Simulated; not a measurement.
Run report: Ge2H6ClF, geometry relaxation

Ge2H6ClF, computed with RKS PBE-D4/def2-SVP.

The input holds or restrains some coordinates. It belongs to a series of runs on one base structure; here: pulled along the bonds that form and break, towards end A. Figures and captions count atoms from 1; the log counts them from 0 in places.

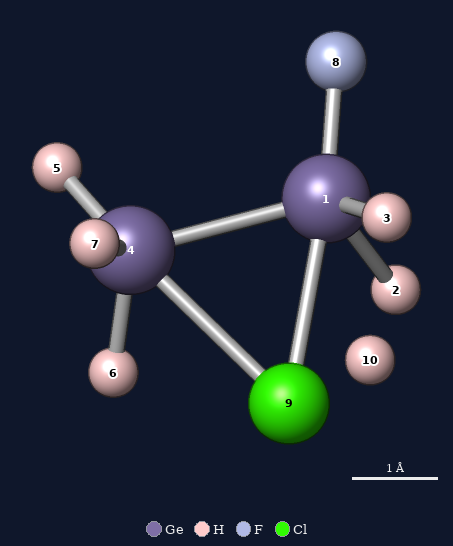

The input geometry (ball-and-stick view, seen at a tilt; atoms are numbered from 1 in the order of the input). Sticks mark near contacts. Bond lengths as drawn: Cl–Ge 2.52 to 2.63 Å, F–Ge 1.68 Å, Ge–Ge 2.40 Å and Ge–H 1.55 to 1.90 Å.

Input file
```yaml
crystal:
  periodic: [false, false, false]
  atoms:
    - { symbol: Ge, position_ang: [0.0, 0.0, 0.0] }
    - { symbol: H, position_ang: [0.0, 0.0, 1.9] }
    - { symbol: H, position_ang: [1.4616, 0.0, -0.5162] }
    - { symbol: Ge, position_ang: [-1.1304, 1.9584, -0.7992] }
    - { symbol: H, position_ang: [-2.6003, 1.6043, -1.1405] }
    - { symbol: H, position_ang: [-1.1048, 3.0541, 0.2968] }
    - { symbol: H, position_ang: [-0.4177, 2.4843, -2.0712] }
    - { symbol: F, position_ang: [-0.7913, -1.3709, -0.5594] }
    - { symbol: Cl, position_ang: [0.9447, 2.1969, 0.7946] }
    - { symbol: H, position_ang: [0.3872, 0.9005, 1.9424] }
basis:
  gaussian: { orbitals: def2-SVP }
hamiltonian:
  xc: pbe
  dispersion: d4
relax:
  f_tol: 0.15
  max_steps: 25
  restrain:
    - { distance: [0, 8], at: 3.42, k: 30.0 }
    - { distance: [9, 1], at: 1.86, k: 30.0 }
    - { distance: [0, 1], at: 1.55, k: 30.0 }
    - { distance: [9, 8], at: 1.37, k: 30.0 }
```

Hardware: 4 threads of AMD EPYC (Zen 5), 16 GiB of memory available, shared host.

Launched with:
```bash
dft run input.yaml --threads 4 --pin off --max-ram 5120MiB --backend cpu --events-out ev --progress --plain --runs-dir out
```

Log
```
The last accepted step is kept in [file] (removed where the run ends without a failure and the disk answers)
Engine: dft, x86_64-unknown-linux-gnu
Functional definition: PBE
  parameter kappa = 0.804
  parameter beta = 0.06672455060314922
  exchange = pbe_x(kappa = kappa, mu = beta*pi^2/3)
  correlation = pbe_c(beta = beta)
1393 factors; their error is unknown
mean field evaluation 1: about -128323.1709 eV, gradient 4.4e1 eV
mean field evaluation 2: about -128309.0730 eV, gradient 1.0e2 eV
mean field evaluation 4: about -128326.1740 eV, gradient 7.4e0 eV
mean field evaluation 8: about -128326.3064 eV, gradient 1.7e-1 eV
mean field evaluation 16: about -128326.2172 eV, gradient 1.2e-4 eV
mean field -128326.21720168 eV, -4715.9014995275 hartree, gradient 5.5e-5 eV, S^2 0.000000; 0 other end points of the search recorded, 0 dependent functions left out
the calculation of the forces begins
reference -128326.21723874 eV, -4715.9015008896 hartree; 48, 48 occupied and 78, 78 virtual orbitals, 1393 factors
relax step   1: F+E_penalty+E_count = -128326.48502382 eV  Δ(F+E_penalty+E_count) = +0.000e0 eV  max|allowed force component| = 2.994e0 eV/Å  E_restraint = 28.59913539 eV  max|allowed force component, restraints' pulls added| = 3.373e1 eV/Å  Δτ_max = 0.0000 Å  (28 SCF iters, accepted)
  distance Ge 0 - Cl 8 = 2.5200 Å
  distance H 9 - H 1 = 0.9811 Å
  distance Ge 0 - H 1 = 1.9000 Å
  distance H 9 - Cl 8 = 1.8190 Å
these checks for a lower state are left out or cut short: starts, cluster_reference, orbital_swaps, neighbouring_geometries, increment
1393 factors; their error is unknown
mean field -128326.78229130 eV, -4715.9222661880 hartree, gradient 1.3e-5 eV, S^2 0.000000; 0 other end points of the search recorded, 0 dependent functions left out
[... from here on the field's lines of each further geometry are left out, up to the last ...]
relax step   2: F+E_penalty+E_count = -128327.03084157 eV  Δ(F+E_penalty+E_count) = -5.458e-1 eV  max|allowed force component| = 4.204e0 eV/Å  E_restraint = 13.28075248 eV  max|allowed force component, restraints' pulls added| = 2.302e1 eV/Å  Δτ_max = 0.1949 Å  (34 SCF iters, accepted)
relax step   3: F+E_penalty+E_count = -128327.67525355 eV  Δ(F+E_penalty+E_count) = -6.444e-1 eV  max|allowed force component| = 5.458e0 eV/Å  E_restraint = 4.21054386 eV  max|allowed force component, restraints' pulls added| = 1.176e1 eV/Å  Δτ_max = 0.1987 Å  (33 SCF iters, accepted)
relax step   4: F+E_penalty+E_count = -128328.37753058 eV  Δ(F+E_penalty+E_count) = -7.023e-1 eV  max|allowed force component| = 4.490e0 eV/Å  E_restraint = 0.64887979 eV  max|allowed force component, restraints' pulls added| = 3.726e0 eV/Å  Δτ_max = 0.1947 Å  (29 SCF iters, accepted)
relax step   5: F+E_penalty+E_count = -128328.85365097 eV  Δ(F+E_penalty+E_count) = -4.761e-1 eV  max|allowed force component| = 2.338e0 eV/Å  E_restraint = 0.04946967 eV  max|allowed force component, restraints' pulls added| = 1.290e0 eV/Å  Δτ_max = 0.1953 Å  (28 SCF iters, accepted)
relax step   6: F+E_penalty+E_count = -128329.04969928 eV  Δ(F+E_penalty+E_count) = -1.960e-1 eV  max|allowed force component| = 1.057e0 eV/Å  E_restraint = 0.02077439 eV  max|allowed force component, restraints' pulls added| = 7.327e-1 eV/Å  Δτ_max = 0.1999 Å  (29 SCF iters, accepted)
relax step   7: F+E_penalty+E_count = -128329.13864630 eV  Δ(F+E_penalty+E_count) = -8.895e-2 eV  max|allowed force component| = 8.338e-1 eV/Å  E_restraint = 0.02516165 eV  max|allowed force component, restraints' pulls added| = 1.062e0 eV/Å  Δτ_max = 0.1969 Å  (28 SCF iters, accepted)
relax step   8: F+E_penalty+E_count = -128329.12365256 eV  Δ(F+E_penalty+E_count) = +1.499e-2 eV  max|allowed force component| = 6.149e-1 eV/Å  E_restraint = 0.02145391 eV  max|allowed force component, restraints' pulls added| = 6.913e-1 eV/Å  Δτ_max = 0.2000 Å  (27 SCF iters, rejected (line search))
relax step   9: F+E_penalty+E_count = -128329.16217825 eV  Δ(F+E_penalty+E_count) = -2.353e-2 eV  max|allowed force component| = 7.723e-1 eV/Å  E_restraint = 0.01434760 eV  max|allowed force component, restraints' pulls added| = 3.765e-1 eV/Å  Δτ_max = 0.0999 Å  (23 SCF iters, accepted)
the calculation of the forces begins
reference -128328.95646157 eV, -4716.0021654717 hartree; 48, 48 occupied and 78, 78 virtual orbitals, 1393 factors
relax step  10: F+E_penalty+E_count = -128329.16990933 eV  Δ(F+E_penalty+E_count) = -7.731e-3 eV  max|allowed force component| = 7.405e-1 eV/Å  E_restraint = 0.01339035 eV  max|allowed force component, restraints' pulls added| = 5.356e-2 eV/Å  Δτ_max = 0.1000 Å  (24 SCF iters, accepted)
  distance Ge 0 - Cl 8 = 3.4214 Å
  distance H 9 - H 1 = 1.8625 Å
  distance Ge 0 - H 1 = 1.5565 Å
  distance H 9 - Cl 8 = 1.3410 Å
1393 factors; their error is unknown
mean field evaluation 96: about -128328.9564 eV, gradient 7.0e-5 eV
```

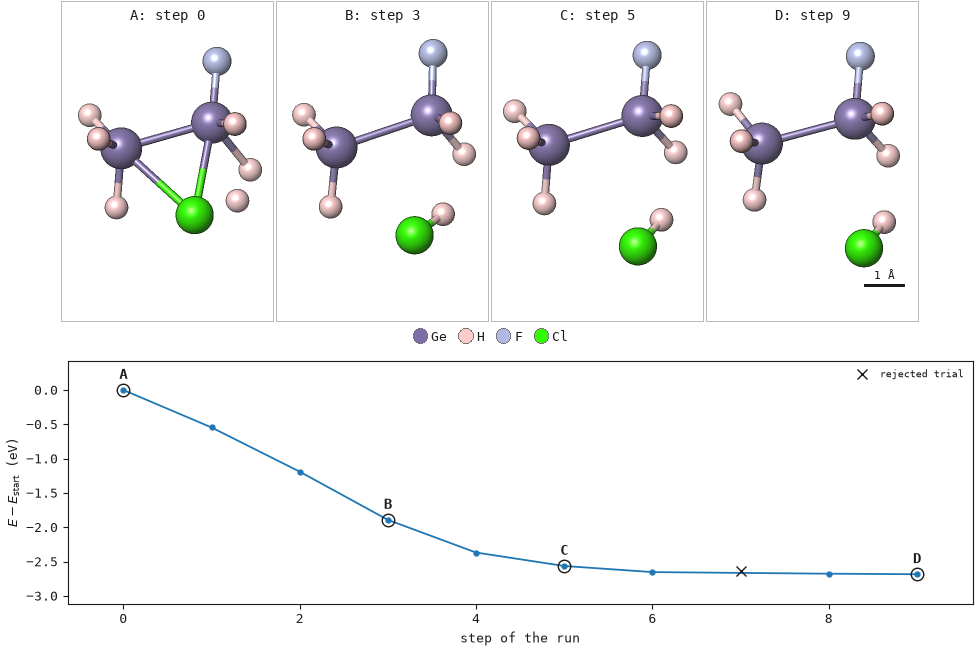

Frames of the restrained relaxation (ball-and-stick view, seen on its broad side) above the curves, on which the letters mark them (the first geometry is step 0 here and step 1 in the log).

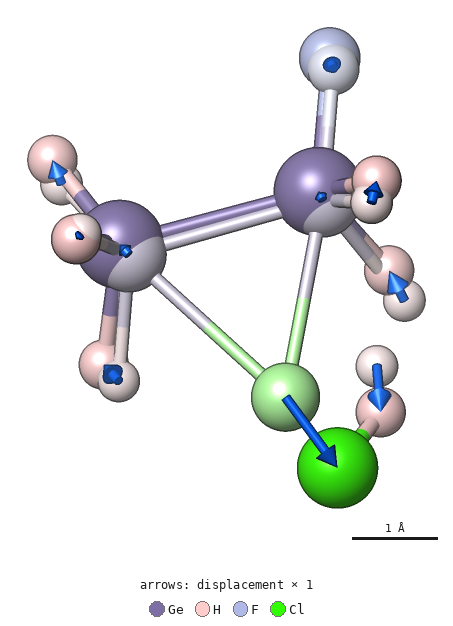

Start (faint) and end (solid) with the displacements as blue arrows, at true length (ball-and-stick view, seen on its broad side). The two geometries are laid on each other by the best rigid fit. The largest move after the best rigid fit is that of Cl9, 1.05 Å. Largest moves by element: Cl 1.05 Å, H 0.70 Å, F 0.25 Å, Ge 0.17 Å. Among the contacts that change: Ge4–Cl9 2.627 → 3.814 Å, Ge1–Cl9 2.520 → 3.421 Å, Cl9–H10 1.819 → 1.341 Å, Ge1–H2 1.900 → 1.557 Å. New bonds form: Cl9–H10 (1.82 → 1.34 Å). Bonds break: Ge1–Cl9 (2.52 → 3.42 Å). Among the angles that change: H3–Ge1–Ge4 109.5° → 115.8°, H2–Ge1–F8 109.5° → 104.3°, H3–Ge1–F8 109.5° → 106.0°. The energy falls by 2.685 eV in 9 geometry steps. The largest force component goes from 3 to 0.74 eV/Å. The line search rejected the trial step at point 7 (counted from 0) and went back. (Atoms are counted from 1 in the order of the input.)

```
mean field -128328.95642388 eV, -4716.0021640869 hartree, gradient 5.5e-5 eV, S^2 0.000000; 1 other end points of the search recorded, 0 dependent functions left out
the calculation of the forces begins
reference -128328.95646157 eV, -4716.0021654717 hartree; 48, 48 occupied and 78, 78 virtual orbitals, 1393 factors
Total energy: -128329.16994702 eV, -4716.0100109173 hartree
Atom 0 at    -0.089737    -0.049590    -0.040321 Å, force    -0.005368     0.029258    -0.182469 eV/Å
Atom 1 at    -0.077260    -0.094870     1.515511 Å, force    -0.017813    -0.019686     0.190188 eV/Å
Atom 2 at     1.354722    -0.251146    -0.569799 Å, force    -0.007185    -0.014584    -0.007671 eV/Å
Atom 3 at    -1.278306     1.905500    -0.904898 Å, force     0.005569    -0.014695    -0.016512 eV/Å
Atom 4 at    -2.661630     1.450849    -1.436591 Å, force     0.011099    -0.006306     0.000934 eV/Å
Atom 5 at    -1.476732     2.954645     0.216043 Å, force    -0.002927    -0.014182    -0.004454 eV/Å
Atom 6 at    -0.464426     2.530065    -2.067236 Å, force    -0.006015     0.004804     0.029293 eV/Å
Atom 7 at    -0.987216    -1.499017    -0.511097 Å, force    -0.011288    -0.008416    -0.020746 eV/Å
Atom 8 at     1.550634     2.471963     1.589598 Å, force    -0.431973    -0.696719     0.315261 eV/Å
Atom 9 at     0.878952     1.409200     2.056089 Å, force     0.465901     0.740525    -0.303824 eV/Å
Dipole moment:     0.055258     0.223436     0.136940 e Å
```

Trajectory as extended XYZ (Å, eV, eV/Å), 10 frames, from step=1 to step=10
```
10
Properties=species:S:1:pos:R:3:forces:R:3 step=1 energy=-128326.48502
Ge    0.0000    0.0000    0.0000    0.9919   2.3877   0.0261
H     0.0000    0.0000    1.9000    0.0088  -0.0628  -0.3294
H     1.4616    0.0000   -0.5162    0.1067  -0.8473   0.3437
Ge   -1.1304    1.9584   -0.7992   -1.7395   0.5813   0.1483
H    -2.6003    1.6043   -1.1405   -0.3442  -0.0949  -0.3633
H    -1.1048    3.0541    0.2968   -0.8750   0.0173  -0.4303
H    -0.4177    2.4843   -2.0712    0.2651  -0.2734   0.0427
F    -0.7913   -1.3709   -0.5594   -1.2588  -2.9940  -0.5225
Cl    0.9447    2.1969    0.7946    2.8968   1.3577   2.2795
H     0.3872    0.9005    1.9424   -0.0517  -0.0716  -1.1948
10
Properties=species:S:1:pos:R:3:forces:R:3 step=2 energy=-128327.03084
Ge   -0.0395   -0.0989    0.0195    1.9858   4.2038   1.3445
H    -0.0517   -0.1209    1.8230    0.1831   0.2640  -1.1166
H     1.4564   -0.0094   -0.5111   -0.3864  -0.6756   0.4641
Ge   -1.1400    1.9589   -0.7948   -0.9665  -0.0793   0.1063
H    -2.6041    1.6033   -1.1440   -0.3110  -0.0476  -0.3022
H    -1.1129    3.0548    0.2935   -0.6954   0.0209  -0.3157
H    -0.4158    2.4814   -2.0699    0.1400  -0.2186   0.1175
F    -0.8140   -1.4188   -0.5725   -1.9333  -3.9735  -1.2981
Cl    1.0093    2.3042    0.9136    1.4363  -0.6017   2.7123
H     0.4612    1.0730    1.8899    0.5472   1.1075  -1.7121
10
Properties=species:S:1:pos:R:3:forces:R:3 step=3 energy=-128327.67525
Ge   -0.0782   -0.1912    0.0441    2.7617   5.4578   1.6398
H    -0.0932   -0.2215    1.7331    0.0652  -0.0765  -1.0399
H     1.4456   -0.0163   -0.5033   -0.7855  -0.7002   0.5064
Ge   -1.1457    1.9517   -0.7938   -0.4897  -0.5105   0.1086
H    -2.6077    1.6032   -1.1475   -0.3007   0.0029  -0.2585
H    -1.1201    3.0541    0.2899   -0.5494  -0.0115  -0.2558
H    -0.4151    2.4792   -2.0677    0.0528  -0.1823   0.1465
F    -0.8424   -1.4741   -0.5954   -2.2578  -4.3904  -1.7734
Cl    1.0640    2.3920    1.0369    0.5844  -1.5213   2.4426
H     0.5419    1.2504    1.8510    0.9191   1.9320  -1.5162
10
Properties=species:S:1:pos:R:3:forces:R:3 step=4 energy=-128328.37753
Ge   -0.1039   -0.2481    0.0405    2.0808   4.4898   0.6190
H    -0.1107   -0.2702    1.6361   -0.0316  -0.2562  -0.3092
H     1.4138   -0.0413   -0.4873   -0.7072  -0.6968   0.3574
Ge   -1.1535    1.9296   -0.7926   -0.2066  -0.4886   0.0999
H    -2.6182    1.6039   -1.1554   -0.2515   0.0067  -0.2053
H    -1.1357    3.0508    0.2808   -0.3593  -0.1330  -0.1937
H    -0.4163    2.4720   -2.0616   -0.0093  -0.2021   0.1739
F    -0.8794   -1.5537   -0.6277   -1.4460  -2.9239  -1.1778
Cl    1.1426    2.4941    1.1829    0.2390  -1.2200   1.3864
H     0.6104    1.3905    1.8315    0.6916   1.4242  -0.7505
10
Properties=species:S:1:pos:R:3:forces:R:3 step=5 energy=-128328.85365
Ge   -0.1031   -0.2112   -0.0176    0.1952   2.3383   0.4986
H    -0.0988   -0.2497    1.5550   -0.0966  -0.1822  -0.0084
H     1.3501   -0.1058   -0.4638    0.5021  -0.4125  -0.2175
Ge   -1.1771    1.9084   -0.7971   -0.1842  -0.3070  -0.0972
H    -2.6445    1.6033   -1.1763   -0.1362  -0.0181  -0.1345
H    -1.1660    3.0309    0.2623   -0.1707  -0.0884   0.0282
H    -0.4214    2.4472   -2.0448   -0.0014  -0.1177   0.0305
F    -0.8831   -1.6054   -0.6301   -0.5764  -1.2635  -0.4560
Cl    1.2449    2.5655    1.3330   -0.1397  -1.0836   0.7574
H     0.6480    1.4444    1.8268    0.6078   1.1346  -0.4010
10
Properties=species:S:1:pos:R:3:forces:R:3 step=6 energy=-128329.04970
Ge   -0.0346   -0.1286   -0.0949   -0.0718   1.0571   0.5063
H    -0.0345   -0.1966    1.4716   -0.0056   0.0462   0.1310
H     1.4455   -0.2730   -0.5176    0.0209  -0.1380  -0.2450
Ge   -1.2442    1.9067   -0.8485    0.1974  -0.1773  -0.1573
H    -2.7074    1.6002   -1.2600    0.0337  -0.1043  -0.0139
H    -1.2332    2.9919    0.2491   -0.0881  -0.0476   0.0327
H    -0.4628    2.4448   -2.0776   -0.0595   0.0313  -0.0121
F    -0.9660   -1.5313   -0.5282   -0.2580  -0.6916  -0.3768
Cl    1.2945    2.5629    1.4868   -0.2769  -0.9061   0.5361
H     0.6918    1.4506    1.9666    0.5080   0.9303  -0.4009
10
Properties=species:S:1:pos:R:3:forces:R:3 step=7 energy=-128329.13865
Ge   -0.0866   -0.0877   -0.0688    0.1424   0.5644   0.0245
H    -0.0945   -0.1481    1.4854   -0.0352   0.0076   0.2461
H     1.3897   -0.2016   -0.5336   -0.0258  -0.0915  -0.0902
Ge   -1.2689    1.9111   -0.8952    0.1367  -0.1890  -0.1434
H    -2.7146    1.5401   -1.3044   -0.0277  -0.0187   0.0024
H    -1.2818    2.9940    0.2015   -0.0540   0.0338   0.0645
H    -0.5098    2.4515   -2.1395   -0.0417  -0.0180   0.0609
F    -0.9219   -1.5541   -0.5403   -0.1695  -0.3125  -0.2076
Cl    1.4463    2.5049    1.5979   -0.4287  -0.8098   0.3725
H     0.7910    1.4176    2.0444    0.5037   0.8338  -0.3298
10
Properties=species:S:1:pos:R:3:forces:R:3 step=8 energy=-128329.12365 accepted=F
Ge   -0.0628    0.0015    0.0027   -0.2822  -0.4471  -0.4459
H    -0.1379   -0.1555    1.5484    0.1449   0.2131   0.2425
H     1.3581   -0.2764   -0.5362    0.1605   0.1489   0.0666
Ge   -1.2771    1.9192   -0.8990   -0.0435  -0.0023   0.0235
H    -2.6612    1.4205   -1.4058    0.1079   0.0180   0.0569
H    -1.4733    2.9841    0.2082   -0.0101   0.0069  -0.0429
H    -0.4843    2.5139   -2.0890    0.0054   0.0292   0.0283
F    -0.9514   -1.4416   -0.5183   -0.0858   0.0220  -0.0482
Cl    1.5650    2.4926    1.6672   -0.3655  -0.6037   0.0465
H     0.8737    1.3694    1.8688    0.3684   0.6149   0.0727
10
Properties=species:S:1:pos:R:3:forces:R:3 step=9 energy=-128329.16218
Ge   -0.0855   -0.0617   -0.0484    0.0329   0.1986  -0.1370
H    -0.0846   -0.1251    1.5068   -0.0207   0.0022   0.2041
H     1.3723   -0.2260   -0.5546   -0.0151  -0.0432  -0.0296
Ge   -1.2729    1.9072   -0.9029    0.0531  -0.0740  -0.0403
H    -2.6906    1.4895   -1.3677    0.0005  -0.0156   0.0022
H    -1.3805    2.9794    0.2051   -0.0252   0.0072   0.0146
H    -0.4891    2.4840   -2.1115   -0.0162  -0.0026   0.0389
F    -0.9584   -1.5155   -0.5315   -0.0583  -0.1066  -0.0816
Cl    1.4975    2.4900    1.6058   -0.4160  -0.7384   0.3171
H     0.8408    1.4056    2.0463    0.4650   0.7723  -0.2882
10
Properties=species:S:1:pos:R:3:forces:R:3 step=10 energy=-128329.16991
Ge   -0.0897   -0.0496   -0.0403   -0.0054   0.0293  -0.1825
H    -0.0773   -0.0949    1.5155   -0.0178  -0.0197   0.1902
H     1.3547   -0.2511   -0.5698   -0.0072  -0.0146  -0.0077
Ge   -1.2783    1.9055   -0.9049    0.0056  -0.0147  -0.0165
H    -2.6616    1.4508   -1.4366    0.0111  -0.0063   0.0009
H    -1.4767    2.9546    0.2160   -0.0029  -0.0142  -0.0045
H    -0.4644    2.5301   -2.0672   -0.0060   0.0048   0.0293
F    -0.9872   -1.4990   -0.5111   -0.0113  -0.0084  -0.0207
Cl    1.5506    2.4720    1.5896   -0.4320  -0.6967   0.3153
H     0.8790    1.4092    2.0561    0.4659   0.7405  -0.3038
```

Results in brief

- outcome: converged under the restraints of the input
- total energy: −128329.1699 eV
- mean-field energy: −128328.9565 eV
- largest force (length of the vector) at the end, held atoms and coordinates included: 0.926 eV/Å
- wall time: 5.3 s (CPU time 19 s)
- peak memory: 0.22 GiB
